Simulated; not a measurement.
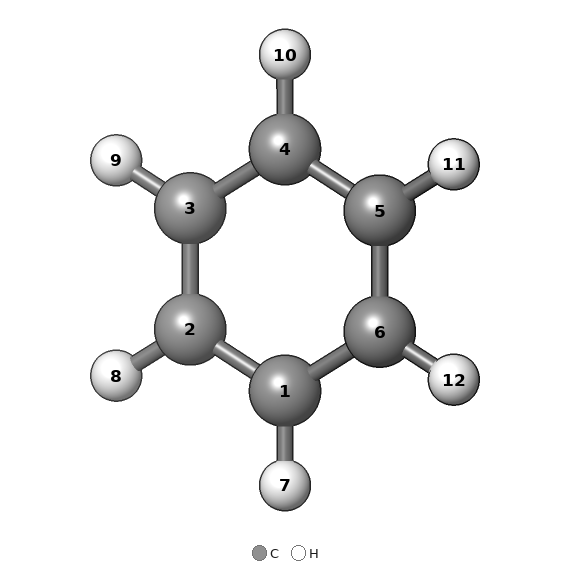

The atoms are numbered. The geometry was computed by an optimisation with PBE0-D4/def2-TZVP. No frequency run is at hand to confirm it as a minimum.

How are the neighbours of atom 1 arranged?

Answer. C1 has 3 neighbours (C2 at 1.39, C6 at 1.39, H7 at 1.08 Å); the arrangement is trigonal planar.

What is the dihedral angle C2–C3–C4–C5?

Answer. 0° in size, that is syn (eclipsed).

Cost: the PBE0-D4/def2-TZVP relaxation behind this (12 atoms in its input) took 4.4 s (wall time) on one NVIDIA H100 GPU, with 2 threads of AMD EPYC 7R13. The host and GPU were shared, and the program was a development build.
